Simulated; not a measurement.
# One crystal, many levels of theory: BiTeBr (2H monolayer (Janus)), part 2 of 2

What gap does each level of theory give for BiTeBr (2H monolayer (Janus)), and in what time?

Density functionals, hybrids and G0W0, plane waves, PAW. Known limits of the many-body steps: finite bands, screening cutoff and k mesh; no spin-orbit coupling in G0W0; screening cutoff under 40 eV in some runs.

So far. Step 5 (PBE0 on the 3×3×1 mesh): Over mesh and listed points the gap is 3.140 eV, from k = Γ to k = (0.333, 0.333, 0.000). The least direct gap found is 3.646 eV, at k = Γ. PBE0 against HSE06: 3.140 − 2.453 = +0.687 eV, with the same mesh, files and cutoff, and both edges at the same k points. The program's warnings for this run: xc potential rough in thin density.

In doubt: masses and optical values from hybrid runs of this build are listed as unsure (step 7), which bears on the screening that GW takes from such a start.

## (7) G0W0@HSE06, 6×6×1 mesh, 295 empty bands, screening to 42 eV

This step: G0W0 on HSE06, plane waves, PAW.

File input.yaml:

```yaml
crystal:
  lattice:
    - [4.2283714997, 0.0, 0.0]
    - [-2.1141857498, 3.6618771354, 0.0]
    - [0.0, 0.0, 30.9]
  atoms:
    - { symbol: Bi, position: [0.3333333333, 0.6666666667, 0.5025204869] }
    - { symbol: Te, position: [0.6666666667, 0.3333333333, 0.5623106309] }
    - { symbol: Br, position: [0.6666666667, 0.3333333333, 0.4376893691] }
  periodic: [true, true, false]
kpoints:
  mp_grid: { grid: [6, 6, 1] }
hamiltonian:
  xc: hse06
scf:
  occupations: { method: fixed }
gw:
  n_empty_bands: 295
  ecut_chi: 42.0
  qp_bands: [v2, c2]
  qp_kpoints: band_edges
  screening: { model: contour_deformation }
```

The run is started by

```sh
$ dft run input.yaml --threads 8 --pin off --max-ram 13824MiB --backend cpu --events-out ev --progress --plain --runs-dir out
```

Numbers of over 12 decimals in the logs are rounded to 6 here.

What it wrote:

```text
[...]
Crystal: 3 atoms, lattice volume = 478.449 Å³
Basis set: ecut = 420 eV, 9301 PW (Γ)
Bands: 23, of which v1, the nominal top of the filled ones, is band 19 counted from 1 (18 counted from 0)
Symmetry: 6 space group operations
[...]
k-points: 7 of 36 (time reversal used)
[...]
SCF iter   1: F=—  HF=-22160.836937 eV  |F-HF|=—  |Δ(HF+E_count)|=         —  Δρ=1.63e-3  dr2=1.35e-1  ethr=1.77e-3  ⟨swp⟩=15.9  Hψ=773  notcnv=1
[...]
1    20     -4.1319    -9.0719    -2.6092   -12.2782  0.7804    -3.5272    -3.5348  root
     1    21     -3.3247    -9.9246    -2.8238   -13.4448  0.7637    -2.6151    -2.6284  root
[...]
6    18     -7.4764   -16.8671     1.7119   -15.1038  0.7453    -7.5278    -7.5277  root
     6    19     -7.3849   -17.3029     2.0422   -15.2114  0.7387    -7.4343    -7.4342  root
     6    20     -4.3742    -8.7677    -2.5045   -11.8489  0.7754    -3.7904    -3.7974  root
     6    21     -2.2876    -9.7146    -3.0006   -13.3936  0.7522    -1.5925    -1.6093  root
[key lines of the parts left out:]
Free energy (F): -22170.758163 eV
Fermi energy:    -6.806886 eV
```

Elapsed: 4.1 min, on 8 threads of Arm Neoverse V2, shared host; peak memory 7.5 GiB.

Numbers from this step:

```
bands summed                                    : 314
plane waves in the screening matrix             : 285
G0W0 gap over the corrected points              : 3.014 eV
k of the valence top                            : 0, 0, 0
k of the conduction bottom                      : 0.3333, 0.3333, 0
starting gap on the mesh                        : 2.433 eV
Z at the valence top                            : 0.7617
Z at the conduction bottom                      : 0.7754
least direct G0W0 gap over the corrected points : 3.460 eV
```

Over all 7 irreducible mesh points the G0W0 gap is 3.014 eV, from k = Γ to k = (0.333, 0.333, 0.000). The HSE06 gap of this run on the mesh is 2.433 eV. The two states that bound the G0W0 gap lie that far apart at the start, so the correction of the gap is 3.014 − 2.433 = +0.581 eV. G0W0@HSE06 against G0W0@PBE with 314 bands (a further run, in the table below): 3.014 − 2.679 = +0.335 eV, with the same mesh, files and cutoffs, and both edges at the same k points.

## (8) All levels together

Each gap is the least one over the points named; times are wall times on shared hosts, not benchmarks. A G0W0 time includes the run's own self-consistent start. Runs with listed points see these and the mesh alone, so an edge that moves elsewhere is missed. Rows marked * are further runs, not shown as steps, whose inputs differ from the G0W0 step on the same start in the columns given; solver thresholds can differ too.

| level | mesh | files, cutoff | bands summed, screening | points | gap (eV) | valence top | conduction bottom | least direct gap (eV) | time |
| --- | --- | --- | --- | --- | --- | --- | --- | --- | --- |
| PBE | 6×6×1 | soft_2 PAW, 420 eV | - | mesh and path | 1.859 | Γ | (0.333, 0.333, 0.000) | 2.244 | 3.3 s |
| PBE+SOC | 6×6×1 | soft_2 PAW, 420 eV | - | mesh and path | 0.813 | Γ | Γ | 0.813 | 20 s |
| HSE06 | 3×3×1 | soft_2 PAW, 420 eV | - | mesh and listed points | 2.453 | Γ | (0.333, 0.333, 0.000) | 2.958 | 20 s |
| PBE0 | 3×3×1 | soft_2 PAW, 420 eV | - | mesh and listed points | 3.140 | Γ | (0.333, 0.333, 0.000) | 3.646 | 19 s |
| G0W0@PBE* | 6×6×1 | soft_2 PAW, 420 eV | 123, 21 eV | all 7 irreducible mesh points | 2.597 | Γ | (0.333, 0.333, 0.000) | 3.108 | 16 s |
| G0W0@PBE* | 6×6×1 | soft_2 PAW, 420 eV | 314, 42 eV | all 7 irreducible mesh points | 2.679 | Γ | (0.333, 0.333, 0.000) | 3.153 | 61 s |
| G0W0@PBE | 6×6×1 | soft_2 PAW, 420 eV | 655, 70 eV | all 7 irreducible mesh points | 2.768 | Γ | (0.333, 0.333, 0.000) | 3.200 | 4.7 min |
| G0W0@PBE* | 6×6×1 | soft_2 PAW, 420 eV | 1187, 105 eV | all 7 irreducible mesh points | 2.802 | Γ | (0.333, 0.333, 0.000) | 3.222 | 24 min |
| G0W0@PBE* | 3×3×1 | soft_2 PAW, 420 eV | 314, 42 eV | all 3 irreducible mesh points | 2.462 | Γ | (0.333, 0.333, 0.000) | 2.965 | 21 s |
| G0W0@HSE06 | 6×6×1 | soft_2 PAW, 420 eV | 314, 42 eV | all 7 irreducible mesh points | 3.014 | Γ | (0.333, 0.333, 0.000) | 3.460 | 4.1 min |

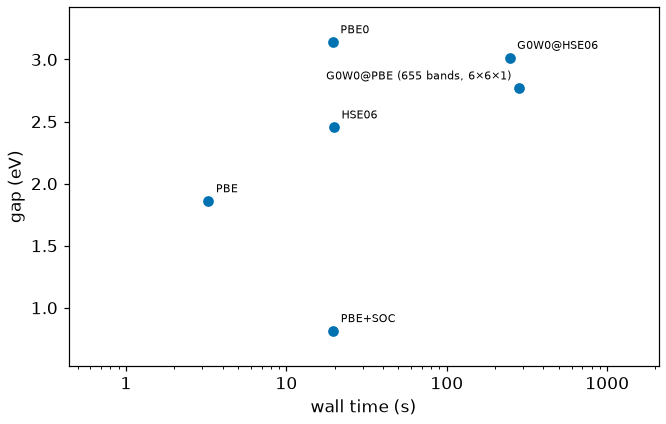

Gap against wall time for the runs shown as steps.

## (9) What came out

| Quantity | Value |
| --- | --- |
| PBE, over mesh and path | 1.859 eV |
| PBE+SOC, over mesh and path | 0.813 eV |
| HSE06, over mesh and listed points | 2.453 eV |
| PBE0, over mesh and listed points | 3.140 eV |
| G0W0@PBE (655 bands, 6×6×1), over all 7 irreducible mesh points | 2.768 eV |
| G0W0@HSE06, over all 7 irreducible mesh points | 3.014 eV |
| known limits | finite bands, screening cutoff and k mesh; no spin-orbit coupling in G0W0; screening cutoff under 40 eV in some runs |

In words: The rows run from 0.813 eV (PBE+SOC) to 3.140 eV (PBE0). They differ in mesh, bands and screening cutoff of G0W0 and the points over which the gap was sought as well as in level, so only pairs that share these are like for like. PBE0 against HSE06: 3.140 − 2.453 = +0.687 eV, with the same mesh, files and cutoff, and both edges at the same k points. G0W0@HSE06 against G0W0@PBE with 314 bands: 3.014 − 2.679 = +0.335 eV, with the same mesh, files and cutoffs, and both edges at the same k points. G0W0@PBE (655 bands, 6×6×1) moves the gap of its own start on the mesh by 2.768 − 1.859 = +0.909 eV, between the same two levels. Both edges that PBE shows over mesh and path lie at k points where levels were corrected. Levels at other points were not corrected, so a lower G0W0 gap elsewhere in the zone is not ruled out. G0W0@HSE06 moves the gap of its own start on the mesh by 3.014 − 2.433 = +0.581 eV, between the same two levels. Both edges that HSE06 shows over mesh and listed points lie at k points where levels were corrected. Levels at other points were not corrected, so a lower G0W0 gap elsewhere in the zone is not ruled out. What spin-orbit coupling does to the G0W0 levels was not computed, so no sum with the G0W0 gap is formed. For G0W0@PBE: from 123 bands and 21 eV to 1187 bands and 105 eV the gap moves by 2.802 − 2.597 = +0.205 eV (rung by rung 2.597, 2.679, 2.768, 2.802 eV); bands and screening cutoff rise together, so their parts are not told apart. A line in one over the bands through the two highest rungs gives 2.802 + (2.802 − 2.768) × 655 / (1187 − 655) = 2.844 eV, and through the pair below 2.768 + (2.768 − 2.679) × 314 / (655 − 314) = 2.850 eV. The two agree within 0.03 eV and the same two states bound the gap in each rung, so 2.844 eV is taken as an estimate of the limit on this mesh. The other G0W0 rows are shown at one basis each (314 bands), so their distance from the limit is not known here. With the 3×3×1 mesh in place of the 6×6×1 mesh and all else as in the G0W0@PBE row with 314 bands, the gap differs by 2.462 − 2.679 = −0.217 eV, and that of the start by 1.844 − 1.859 = −0.015 eV. The G0W0 runs are scalar-relativistic. G0W0 is shown with one set of atomic data (soft_2 PAW), so the error from the files is not known here. A screening cutoff under 40 eV is crude: G0W0@PBE with 123 bands at 21 eV.

[Paths, hosts, dates, memory and timing lines, banners, echoed tables and standing remarks are left out of the program output.]

[Logs are printed without paths, hosts, clocks, repeated set-up lines and the standing remarks that a program may print on its own settings, such as how far it seeks lower states.]

[Runs of the session that timed out or met a known fault of the program may be left out.]

[Cells called generated may have been cut or substituted from an entry of the Crystallography Open Database or the Materials Project.]

[Hosts, paths, dates, database ids (printed as entryN), source tags and the programs' standing remarks are cut or masked in the printed files.]
